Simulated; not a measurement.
# NiGe$_{3}$: single-point calculation

System: NiGe$_{3}$ (4 atoms in the cell).
Method: DFT PBE, scalar-relativistic, plane waves, PAW, spin-polarised.

The structure was built on a prototype by a generator; it need not be a known phase. Figures and captions count atoms from 1; the log counts them from 0 in places.

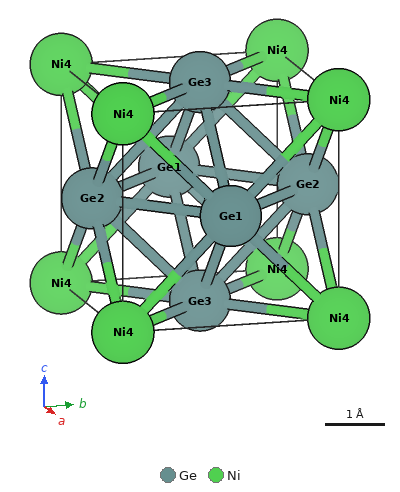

Fig. 1: The structure as given in the input (ball-and-stick view of the cell of the calculation, seen slightly off an axis; atoms are numbered from 1 in the order of the input). Near neighbours in the crystal (not all of them lie inside the picture): Ge has 8 Ge at 2.70 Å and 4 Ni at 2.70 Å; Ni has 12 Ge at 2.70 Å.

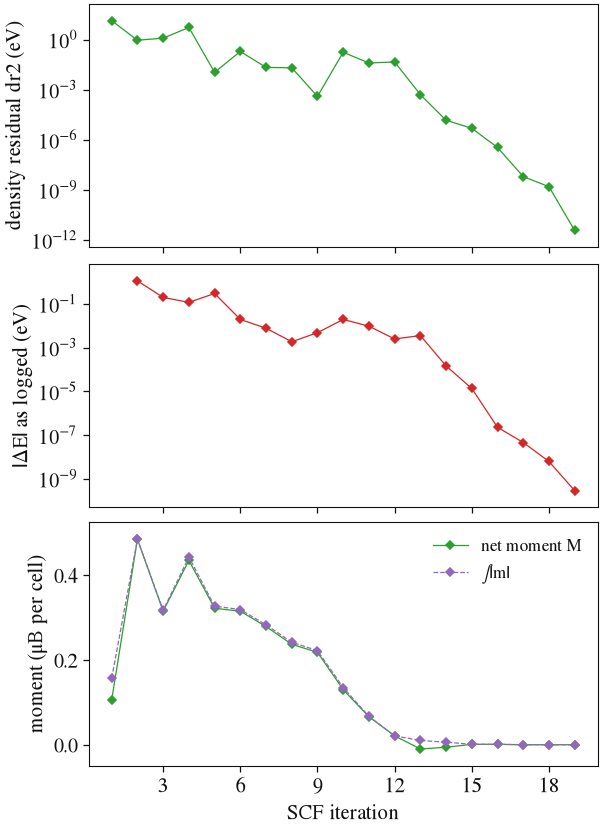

Fig. 2: Convergence of the self-consistent field: density residual dr2, size of the energy change and magnetic moment against the SCF iteration. The residual falls unevenly and jumps up by a factor of two or more 3 times on the way down. The net moment goes from 0.1 to 0.0 μB per cell, and ∫|m| falls to zero.

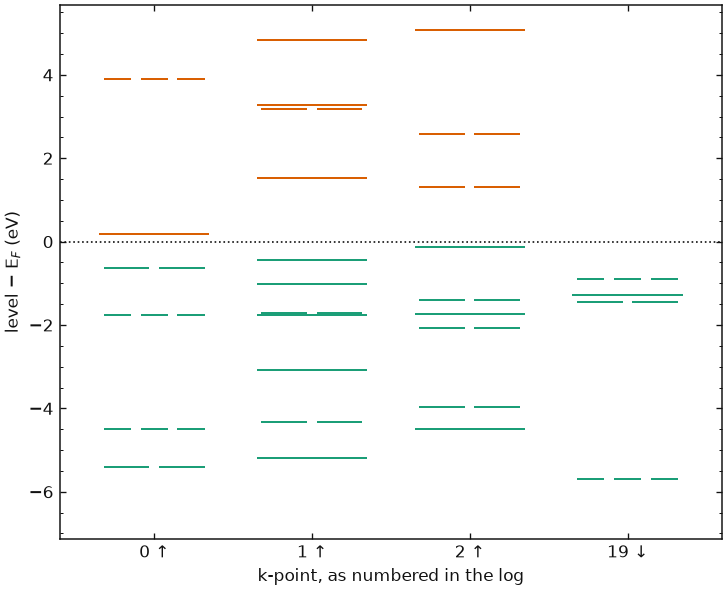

Fig. 3: Kohn–Sham levels near the Fermi level (dotted) at the few k-points that the log prints; levels within 0.02 eV of each other stand side by side. The system is metallic on the full mesh.

The input and output of the run follow.

## Input
```yaml
crystal:
  lattice:
    - [3.824562921, 0.0, 0.0]
    - [0.0, 3.824562921, 0.0]
    - [0.0, 0.0, 3.824562921]
  atoms:
    - { symbol: Ge, position: [0.0, 0.5, 0.5] }
    - { symbol: Ge, position: [0.5, 0.0, 0.5] }
    - { symbol: Ge, position: [0.5, 0.5, 0.0] }
    - { symbol: Ni, position: [0.0, 0.0, 0.0], spin: 1.0 }
basis:
  ecutwfc: 420
kpoints:
  mp_grid: { grid: [6, 6, 6] }
hamiltonian:
  xc: pbe
scf:
  occupations: { method: gaussian, width: 0.1 }
  lower_state_search: "off"
output:
  forces: true
  stress: true
  eigenvalues: true
  populations: true
magnetization:
  spin_polarized: true
```

Command:
```bash
dft run input.yaml --threads 1 --pin off --max-ram 2560MiB --backend cpu --events-out ev --progress --plain --runs-dir out
```

## Output
```
Engine: dft, aarch64-unknown-linux-gnu
Pseudopotentials: kind: paw
Pseudopotential: Ge, paw, valence charge 14, recommended cutoff 420 eV (normal), Ge.paw
Pseudopotential: Ni, paw, valence charge 18, recommended cutoff 420 eV (normal), Ni.paw
Functional definition: PBE
  parameter kappa = 0.804
  parameter beta = 0.06672455060314922
  exchange = pbe_x(kappa = kappa, mu = beta*pi^2/3)
  correlation = pbe_c(beta = beta)
Crystal: 4 atoms, lattice volume = 55.943 Å³
Basis set: ecut = 420 eV, 1045 PW (Γ), exchange–correlation on 54×54×54 points (8 copies of the dense FFT grid, shifted against one another)
Bands: 37, of which v1, the nominal top of the filled ones, is band 30 counted from 1 (29 counted from 0)
Symmetry: 48 space group operations
Space group: Pm-3m (ITA 221), of the structure as read, at distance tolerance 3.8e-5 Å
Magnetic group: BNS 221.92 (UNI 1594), of the structure as read, at distance tolerance 3.8e-5 Å
k-points: 20 of 216
Non-local potential: Ge, projectors of the file, l = 0: 2, l = 1: 2, l = 2: 3, l = 3: 1
Non-local potential: Ni, projectors of the file, l = 0: 3, l = 1: 2, l = 2: 3, l = 3: 1
PAW form: soft (Blöchl's): semilocal exchange-correlation on the pseudo side does not see the compensation charge
PAW one-centre angular grid: Ge, 590 points (default); XC on 64 Gauss nodes
PAW one-centre angular grid: Ni, 590 points (default); XC on 64 Gauss nodes
Initial density: superposition of atomic densities (chi_scale 0.1, normalization cell)
Starting moments: Σ|m| = 1 μB on 1 of 4 sites
Initial wavefunctions: pseudopotential atomic-orbital guess
Functional: x = pbe(κ = 0.804, μ = 0.2195149727645171), c = pbe(β = 0.06672455060314922)
SCF iter   1: F=—  HF=-18724.510785 eV  |F-HF|=—  |Δ(HF+E_count)|=         —  Δρ=1.34e-1 (↑3.29e-2 ↓1.34e-1)  dr2=1.34e1  dr2_m=1.39e0  M=0.106 μB ∫|m|=0.157 μB  β_m=0.30  ethr=3.10e-3  ⟨swp⟩=5.2  Hψ=4918  notcnv=0
preconditioner: auto → Kerker (q_TF=auto, 2.760 Å⁻¹)  [metal: Δε(μ)=0.056 eV  Ē_g=20.171 eV  σ=0.100 eV  W_gap=0.30  n_scr=18 (ndim 8)  ℏωp=35.8 eV  f_vac=0.000  D(μ)=2.43/eV (n_scr^D=18)]
spin=Collinear: Kerker preconditioning applied to the charge; magnetization (m = ρ↑ − ρ↓) channel mixes plain (no charge-response kernel on spin).
SCF iter   2: F=—  HF=-18723.372096 eV  |F-HF|=—  |Δ(HF+E_count)|=    1.14e0  Δρ=4.89e-2 (↑4.89e-2 ↓1.69e-2)  dr2=9.10e-1  dr2_m=2.05e-1  M=0.485 μB ∫|m|=0.485 μB  β_m=0.30  ethr=3.10e-3  ⟨swp⟩=2.9  Hψ=3308  notcnv=0  defer=65
SCF iter   3: F=—  HF=-18723.172254 eV  |F-HF|=—  |Δ(HF+E_count)|=   2.00e-1  Δρ=4.13e-2 (↑1.10e-2 ↓4.13e-2)  dr2=1.21e0  dr2_m=2.89e-1  M=0.315 μB ∫|m|=0.317 μB  β_m=0.30  ethr=1.52e-3  ⟨swp⟩=2.1  Hψ=3157  notcnv=0  defer=67
SCF iter   4: F=—  HF=-18723.289900 eV  |F-HF|=—  |Δ(HF+E_count)|=   1.18e-1  Δρ=5.94e-2 (↑5.94e-2 ↓4.77e-2)  dr2=5.29e0  dr2_m=1.93e-2  M=0.435 μB ∫|m|=0.443 μB  β_m=1.00  ethr=1.52e-3  ⟨swp⟩=2.9  Hψ=2158  notcnv=0  defer=67
SCF iter   5: F=—  HF=-18722.987883 eV  |F-HF|=—  |Δ(HF+E_count)|=   3.02e-1  Δρ=1.09e-2 (↑8.58e-3 ↓1.09e-2)  dr2=1.09e-2  dr2_m=4.78e-2  M=0.322 μB ∫|m|=0.327 μB  β_m=0.30  ethr=1.52e-3  ⟨swp⟩=2.0  Hψ=2196  notcnv=0  defer=67
SCF iter   6: F=—  HF=-18723.007397 eV  |F-HF|=—  |Δ(HF+E_count)|=   1.95e-2  Δρ=1.71e-2 (↑1.71e-2 ↓3.59e-3)  dr2=1.94e-1  dr2_m=2.44e-2  M=0.315 μB ∫|m|=0.319 μB  β_m=0.30  ethr=1.81e-5  ⟨swp⟩=2.0  Hψ=2709  notcnv=0  defer=68
SCF iter   7: F=—  HF=-18722.999642 eV  |F-HF|=—  |Δ(HF+E_count)|=   7.76e-3  Δρ=1.03e-2 (↑1.03e-2 ↓4.34e-3)  dr2=2.14e-2  dr2_m=2.71e-2  M=0.279 μB ∫|m|=0.283 μB  β_m=0.30  ethr=1.81e-5  ⟨swp⟩=2.0  Hψ=1952  notcnv=0  defer=68
SCF iter   8: F=—  HF=-18722.997784 eV  |F-HF|=—  |Δ(HF+E_count)|=   1.86e-3  Δρ=1.12e-2 (↑4.07e-3 ↓1.12e-2)  dr2=2.03e-2  dr2_m=2.97e-2  M=0.237 μB ∫|m|=0.242 μB  β_m=0.30  ethr=1.81e-5  ⟨swp⟩=2.0  Hψ=1767  notcnv=0  defer=68
Mixer restart at iter 8: flushing history
spin-set hold released at iteration 8 (site moments contracting): the magnetisation degrees of freedom join the quasi-Newton model from the next iteration; the mixer history was flushed
SCF iter   9: F=—  HF=-18723.002620 eV  |F-HF|=—  |Δ(HF+E_count)|=   4.84e-3  Δρ=6.93e-3 (↑6.01e-3 ↓6.93e-3)  dr2=3.96e-4  dr2_m=2.14e-2  M=0.218 μB ∫|m|=0.222 μB  β_m=0.64  ethr=1.81e-5  ⟨swp⟩=2.0  Hψ=1764  notcnv=0  defer=68
SCF iter  10: F=—  HF=-18723.022213 eV  |F-HF|=—  |Δ(HF+E_count)|=   1.96e-2  Δρ=1.60e-2 (↑4.72e-3 ↓1.60e-2)  dr2=1.73e-1  dr2_m=1.69e-2  M=0.130 μB ∫|m|=0.135 μB  β_m=0.53  ethr=6.59e-7  ⟨swp⟩=3.0  Hψ=3054  notcnv=0  defer=68
SCF iter  11: F=—  HF=-18723.012625 eV  |F-HF|=—  |Δ(HF+E_count)|=   9.59e-3  Δρ=6.46e-3 (↑6.46e-3 ↓3.61e-3)  dr2=3.96e-2  dr2_m=1.12e-3  M=0.066 μB ∫|m|=0.067 μB  β_m=0.82  ethr=6.59e-7  ⟨swp⟩=3.1  Hψ=3309  notcnv=0  defer=68
SCF iter  12: F=—  HF=-18723.015129 eV  |F-HF|=—  |Δ(HF+E_count)|=   2.50e-3  Δρ=5.49e-3 (↑5.49e-3 ↓4.95e-3)  dr2=4.54e-2  dr2_m=4.77e-5  M=0.021 μB ∫|m|=0.021 μB  β_m=0.85  ethr=6.59e-7  ⟨swp⟩=2.0  Hψ=2766  notcnv=0  defer=68
SCF iter  13: F=—  HF=-18723.011556 eV  |F-HF|=—  |Δ(HF+E_count)|=   3.57e-3  Δρ=9.32e-4 (↑2.89e-4 ↓9.32e-4)  dr2=5.05e-4  dr2_m=6.57e-5  M=-0.010 μB ∫|m|=0.010 μB  β_m=0.64  ethr=6.59e-7  ⟨swp⟩=2.3  Hψ=2698  notcnv=0  defer=68
SCF iter  14: F=—  HF=-18723.011410 eV  |F-HF|=—  |Δ(HF+E_count)|=   1.46e-4  Δρ=3.19e-4 (↑3.19e-4 ↓1.45e-4)  dr2=1.47e-5  dr2_m=2.72e-5  M=-0.006 μB ∫|m|=0.006 μB  β_m=0.82  ethr=6.59e-7  ⟨swp⟩=2.0  Hψ=2465  notcnv=0  defer=68
SCF iter  15: F=—  HF=-18723.011423 eV  |F-HF|=—  |Δ(HF+E_count)|=   1.35e-5  Δρ=6.13e-5 (↑6.13e-5 ↓4.78e-5)  dr2=4.84e-6  dr2_m=2.59e-7  M=0.001 μB ∫|m|=0.001 μB  β_m=0.91  ethr=2.46e-8  ⟨swp⟩=2.0  Hψ=1700  notcnv=0  defer=68
SCF iter  16: F=—  HF=-18723.011423 eV  |F-HF|=—  |Δ(HF+E_count)|=   2.26e-7  Δρ=2.89e-5 (↑2.89e-5 ↓5.60e-6)  dr2=3.46e-7  dr2_m=1.22e-7  M=0.001 μB ∫|m|=0.001 μB  β_m=0.96  ethr=8.07e-9  ⟨swp⟩=2.0  Hψ=1752  notcnv=0  defer=68
iter 17 did not close the SCF: its close was put off for a magnetic moment that had not settled (scf_convergence_deferred on its scf_iter line)
SCF iter  17: F=-18723.011423 eV  HF=-18723.011423 eV  |F-HF|=3.97e-9  |Δ(HF+E_count)|=   4.54e-8  Δρ=6.67e-6 (↑6.67e-6 ↓3.29e-6)  dr2=6.26e-9  dr2_m=1.23e-8  M=0.000 μB ∫|m|=0.000 μB  β_m=0.98  ethr=1.67e-10  ⟨swp⟩=7.5  Hψ=5718  notcnv=0
iter 18 did not close the SCF: its close was put off for a magnetic moment that had not settled (scf_convergence_deferred on its scf_iter line)
SCF iter  18: F=-18723.011423 eV  HF=-18723.011423 eV  |F-HF|=9.60e-10  |Δ(HF+E_count)|=   6.18e-9  Δρ=2.07e-6 (↑2.07e-6 ↓4.46e-7)  dr2=1.55e-9  dr2_m=7.18e-10  M=0.000 μB ∫|m|=0.000 μB  β_m=0.99  ethr=1.04e-11  ⟨swp⟩=1.0  Hψ=3863  notcnv=0
SCF iter  19: F=-18723.011423 eV  HF=-18723.011423 eV  |F-HF|=7.28e-12  |Δ(HF+E_count)|=  2.84e-10  Δρ=8.23e-8 (↑8.23e-8 ↓6.96e-8)  dr2=3.70e-12  dr2_m=2.21e-12  M=0.000 μB ∫|m|=0.000 μB  ethr=2.59e-12  ⟨swp⟩=1.0  Hψ=3204  notcnv=0
WARN: the starting moments were not kept: the SCF closed with an absolute magnetisation of 4.3e-6 μB, where they sum to 1 μB in size (1 site). That is at most 0.1 of that sum. Measured as dr2_m measures the in/out step, that magnetisation stands 1.3e-11 eV from none, at or under the dr2_threshold of 1.0e-7 eV: it is no larger than a step whose dr2_m would equal this threshold. The system may hold no moment; this SCF shows only that its start led to no more than that. To try another start: raise the starting moments (crystal.atoms[].spin, magnetization.per_species, magnetization.initial_magnetization, or on a non-collinear deck that types none of these the spinor_matrix: blocks that start its atoms; where the total moment is fixed, keep their sum and leave initial_magnetization as it is; typed ones take the place of any that the run laid by itself, positive ones on a crystal's lanthanoids without a Hubbard term where scf.initial_density.shell_occupations: [] is typed) or, if the notice of its spin-set hold's release reads "site moments contracting" or "site moments show no strong build", lengthen the hold (scf.mixing.spin_hold: { on: { confirm: 4 } }). Each may lead to a state that holds a moment. A second SCF, from the converged charge density, with the starting moments and any scf.initial_density.shell_occupations laid on it anew, would have followed, and was not run: the deck does not ask for one (magnetization.retry_lost_moments is false, the default). To let it run, set magnetization.retry_lost_moments: true and run the deck again, where that key's refused combinations let it; where memory then withholds it, that run's warning says so.
SCF 1 converged in 19 iterations: F = -18723.011423 eV  dr2 = 3.70e-12
  greatest PAW one-centre occupation: 1.001 electrons in one spin orbital (limit 2), on the Ni atom at site 3 (counted from 0), in its partial waves of l = 1
SCF converged after 19 iterations
Magnetization: 0.0000 μB (30.0000 up, 30.0000 down)
Absolute magnetization: 0.0000 μB (∫|ρ↑−ρ↓|, with the PAW one-centre terms)
Spin contamination: 0.0000 ħ² per cell (⟨S²⟩ above its minimum at these occupations)
Per-site moments (μB) at R_I (Å): [(4.1624417778017615e-7, 1.1155544303119136), (4.162441773957278e-7, 1.1155544303119136), (4.162441778060049e-7, 1.1155544303119136), (2.225590778085476e-6, 1.1155544303119136)]
Free energy (F): -18723.011423 eV
Harris-Foulkes:  -18723.011423 eV  (|F-HF|=7.28e-12)
Internal energy: -18722.994150 eV  (E = F + TS)
E sigma→0 (E₀):  -18723.002787 eV
Entropy (-TS):   -0.017274 eV (-4.318 meV/atom)
Fermi energy:    15.595578 eV
--- Per-component energies (eV) ---
  E_band       = -489.319847
  E_kinetic    = 626.974311
  E_local      = -9602.619063  (includes V_loc(G=0)·N_el)
  E_nonlocal   = 1895.061585
  E_hartree    = 4182.728027
  E_xc         = -316.119388
  E_vxc        = -309.147824  (∫ρ·V_xc dr)
  E_paw        = -7690.093432  (= ΣΔE_a)
  E_vpaw       = -1465.046841  (= ΣTr[D̂ρ^β])
  E_aug_tail   = 0.001949  (compensation charges beyond the density's cutoff)
  E_ewald      = -7818.928139
  E_smearing   = -0.017274  (= −TS)
  E_closure    = -0.000000  (closes the sum)
  Σ components = -18723.011423   (vs F -18723.011423, Δ=0.00e0)
--- Forces (eV/Å), atoms counted from 1 ---
  atom   1  Ge     0.00000000     0.00000000    -0.00000000
  atom   2  Ge     0.00000000    -0.00000000    -0.00000000
  atom   3  Ge     0.00000000    -0.00000000     0.00000000
  atom   4  Ni    -0.00000000    -0.00000000     0.00000000
  max |Σ_I F_I| component: 8.01e-29 eV/Å
--- Stress (GPa, compression-positive) ---
       19.703190       0.000000       0.000000
        0.000000      19.703190       0.000000
        0.000000       0.000000      19.703190
  P = ⅓ Tr σ = 19.7032 GPa (197.032 kbar)
--- Band table (eV; the first three rows and the last of 40) ---
  k-point 0 ↑: bands = ["-87.3211", "-47.7528", "-47.7528", "-47.7528", "-9.3739", "-9.3739", "-9.3739", "-9.3685", "-9.2494", "-9.2494", "-9.1501", "-9.1501", "-9.1501", "-9.1211", "-9.1211", "-9.0411", "-9.0281", "-9.0281", "-9.0281", "0.9360", "10.1872", "10.1872", "11.1042", "11.1042", "11.1042", "13.8297", "13.8297", "13.8297", "14.9595", "14.9595", "15.7702", "19.4987", "19.4987", "19.4987", "21.9440", "21.9440", "21.9440"]
  k-point 1 ↑: bands = ["-87.3211", "-47.7529", "-47.7528", "-47.7528", "-9.3706", "-9.3531", "-9.3531", "-9.3527", "-9.2467", "-9.2361", "-9.1533", "-9.1509", "-9.1509", "-9.1332", "-9.1208", "-9.0520", "-9.0520", "-9.0518", "-9.0281", "1.2128", "8.0410", "10.4171", "11.2757", "11.2757", "12.5236", "13.8391", "13.8747", "13.8747", "14.5736", "15.1650", "17.1228", "18.7825", "18.7825", "18.8710", "20.4326", "21.3331", "21.3331"]
  k-point 2 ↑: bands = ["-87.3211", "-47.7531", "-47.7528", "-47.7528", "-9.3634", "-9.3143", "-9.2953", "-9.2953", "-9.2402", "-9.2029", "-9.1655", "-9.1601", "-9.1566", "-9.1566", "-9.1205", "-9.1116", "-9.1116", "-9.0795", "-9.0281", "2.0182", "5.6909", "11.0897", "11.6401", "11.6401", "13.5150", "13.5210", "13.8581", "14.1851", "14.1851", "15.4670", "16.9037", "16.9037", "18.1710", "18.1743", "20.6612", "21.9477", "21.9477"]
  k-point 19 ↓: bands = ["-87.3210", "-47.7532", "-47.7532", "-47.7532", "-9.3021", "-9.3021", "-9.3021", "-9.2695", "-9.2632", "-9.2632", "-9.2632", "-9.1498", "-9.1498", "-9.1498", "-9.1196", "-9.1196", "-9.0452", "-9.0452", "-9.0452", "7.1373", "7.1373", "7.1373", "8.2280", "9.9114", "9.9114", "9.9114", "14.1374", "14.1374", "14.3111", "14.7087", "14.7087", "14.7087", "25.1749", "25.1749", "25.6015", "25.6015", "25.6015"]
--- Löwdin populations: 4 sites ---
  site symbol       q [e]    m [muB]
     0     Ge     14.0712     0.0000
     1     Ge     14.0712     0.0000
     2     Ge     14.0712     0.0000
     3     Ni     17.5105     0.0000
  spilling = 0.004596 (of n_electrons = 60.000000)
```

## File populations.tsv
```
# site	symbol	l	j	q_up	q_dn
# orbitals = lowdin
# n_electrons = 60.000000
# spilling = 0.004596
0	Ge	0_4S	-	0.775354	0.775354
0	Ge	1_4P	-	1.261829	1.261829
0	Ge	2_3D	-	4.998430	4.998430
1	Ge	0_4S	-	0.775354	0.775354
1	Ge	1_4P	-	1.261829	1.261829
1	Ge	2_3D	-	4.998430	4.998430
2	Ge	0_4S	-	0.775354	0.775354
2	Ge	1_4P	-	1.261829	1.261829
2	Ge	2_3D	-	4.998430	4.998430
3	Ni	0_3S	-	0.996022	0.996022
3	Ni	0_4S	-	0.276056	0.276056
3	Ni	1_3P	-	2.997907	2.997907
3	Ni	2_3D	-	4.485285	4.485283
```

## Results in brief

```json
{"quantity": "outcome", "value": "converged"}
{"quantity": "space group (tolerance 0.01 Å)", "value": "Pm-3m (221)"}
{"quantity": "electrons treated", "value": "60"}
{"quantity": "free energy", "value": "−18723.0114 eV"}
{"quantity": "Fermi energy", "value": "15.596 eV"}
{"quantity": "gap on the k-point mesh", "value": "none (metallic)"}
{"quantity": "net moment of the cell", "value": "0.00 μB"}
{"quantity": "integrated absolute moment", "value": "0.00 μB"}
{"quantity": "pressure", "value": "19.70 GPa"}
{"quantity": "largest force (length of the vector)", "value": "under 0.001 eV/Å"}
{"quantity": "hardware", "value": "1 thread of Arm Neoverse V1, 24 GiB of memory available, shared host"}
{"quantity": "wall time", "value": "11 s"}
{"quantity": "peak memory", "value": "0.37 GiB"}
```

## Notes

The program warns: some starting moments were not kept. The cell is under a pressure of 19.7 GPa at this level, so it is not at its equilibrium volume.
